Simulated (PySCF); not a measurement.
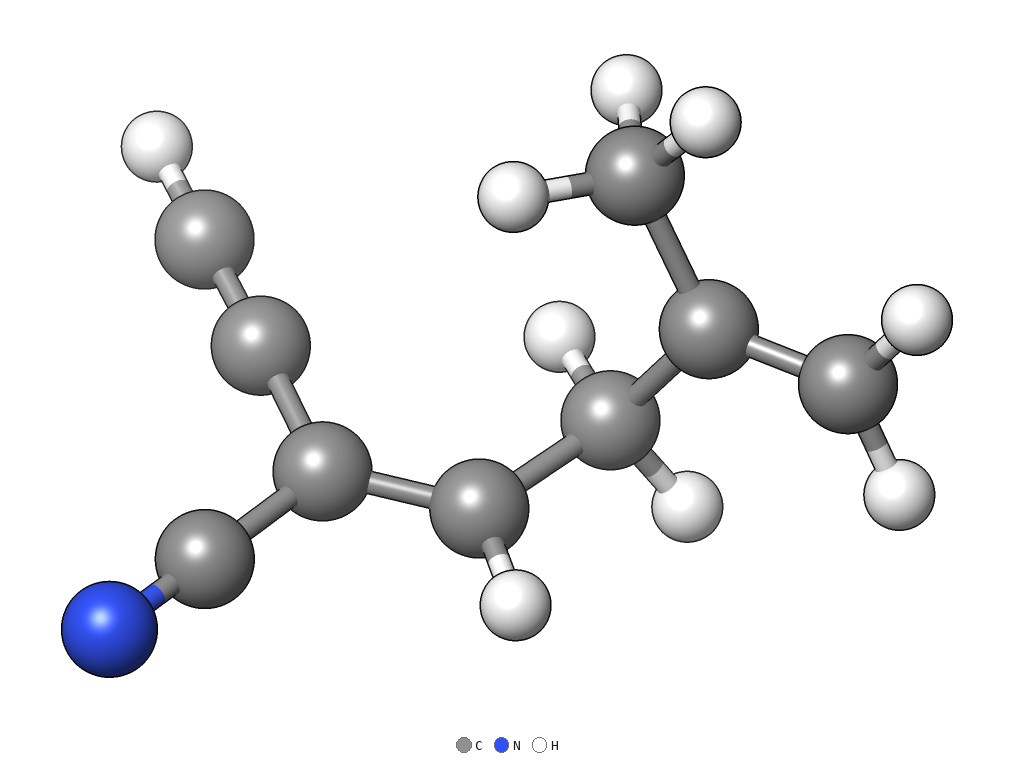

Ball-and-stick drawing of a structure. Every bond is drawn as one stick, whatever its order.

Computed geometry: GFN2-xTB optimisation. No frequency run is at hand to confirm it as a minimum.

Describe the molecule.

Formula C9H9N. As SMILES it reads `C#C/C(C#N)=C\CC(=C)C`. It has no ring. Among its groups: nitrile, alkene, alkyne. The point group is C1. Coordination: 3 C linear; 4 C trigonal planar; 2 C tetrahedral.

More results for the same structure follow; atom numbers are the same in all pictures, views and colours differ.

**Shape**

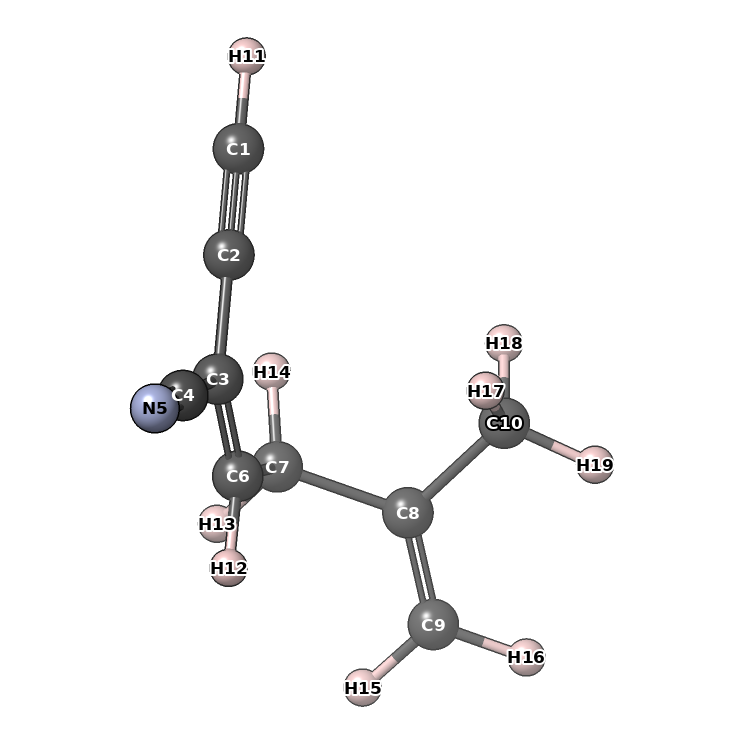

C7 lies behind C6. The molecule seen a little off the C6–C7 bond, C6 in front. Distant atoms are faded towards the background colour. No frequency run is at hand to confirm it as a minimum.

> What is the torsion angle C3–C6–C7–C8? The sign is positive where the front bond must turn clockwise to cover the back bond.

111°, anticlinal.

**NMR shielding**

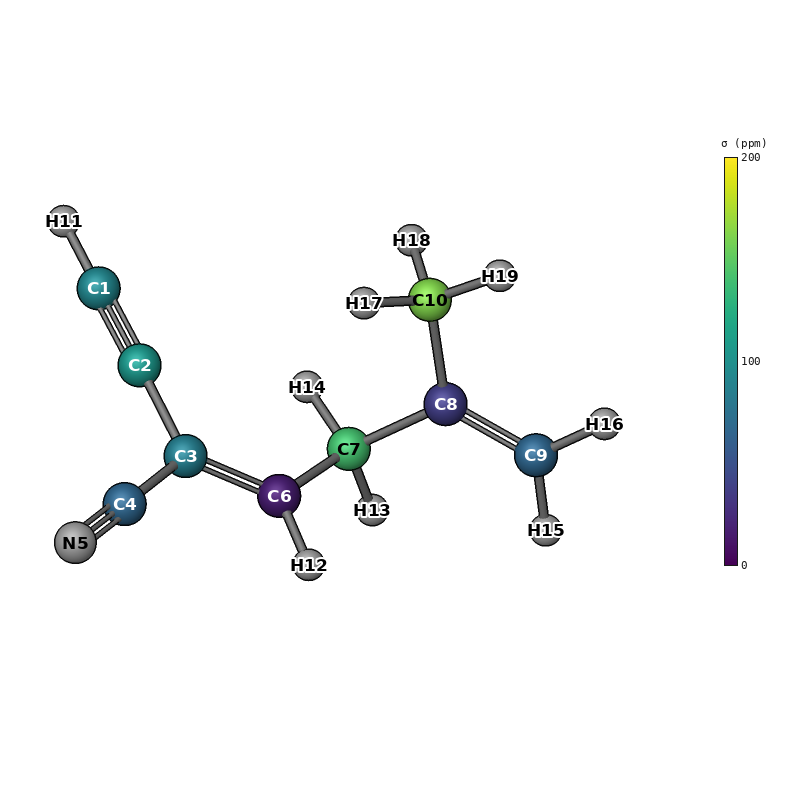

Atoms are coloured by their isotropic NMR shieldings (C only, the others grey). No frequency run is at hand to confirm it as a minimum. Level of theory: GIAO PBE0/pcSseg-1 NMR shielding, non-relativistic, gas phase (PySCF 2.14.0).

List the isotropic NMR shieldings of the C atoms.

```
atom  σ (ppm)
  C1     91.5
  C2    106.0
  C3     85.0
  C4     66.0
  C6     17.1
  C7    141.3
  C8     36.8
  C9     65.8
 C10    162.2
```

**Bond orders**

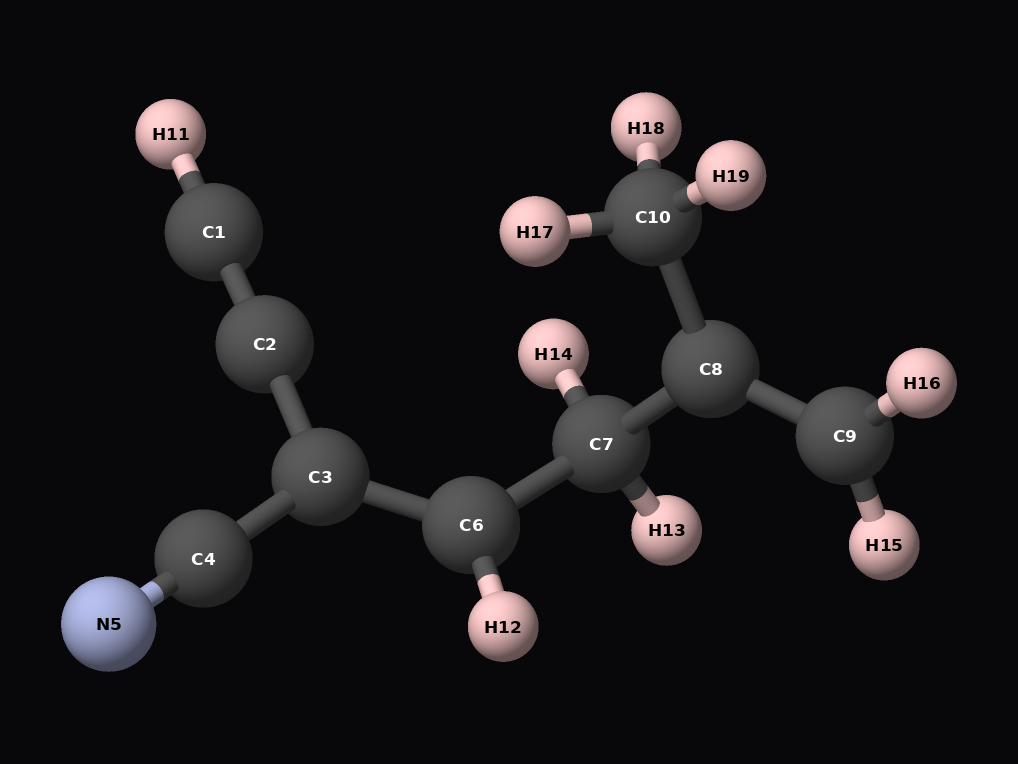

Every bond is drawn as one stick. No frequency run is at hand to confirm it as a minimum. Computed with PBE0/pcSseg-1 (PySCF 2.14.0).

> Which bond between heavy atoms has the highest Mayer bond order?

C4–N5, 3.02, at a length of 1.146 Å.

List the Mayer bond orders of C1–C2, C2–C3, C3–C4, C3–C6, C4–N5, C6–C7, C7–C8, C8–C9, C8–C10 (bonds between heavy atoms, one of each equivalent set).

```tsv
bond	Mayer order	length (Å)
C1–C2	2.34	1.200
C2–C3	0.97	1.418
C3–C4	1.07	1.418
C3–C6	1.75	1.344
C4–N5	3.02	1.146
C6–C7	1.04	1.490
C7–C8	1.01	1.513
C8–C9	1.97	1.322
C8–C10	1.05	1.496
```

**Electronic properties**

No frequency run is at hand to confirm it as a minimum. Method: PBE0/pcSseg-1, gas phase (PySCF 2.14.0).

> Estimate the LUMO energy (Kohn–Sham orbital).

−2.01 eV.

> What is the HOMO energy (Kohn–Sham orbital)?

−7.53 eV.

> Estimate the dipole moment.

4.57 D.

Timing: the PBE0/pcSseg-1 NMR shielding run behind this (19 atoms in its input) took 36 s (wall time) on one thread (processor not recorded).
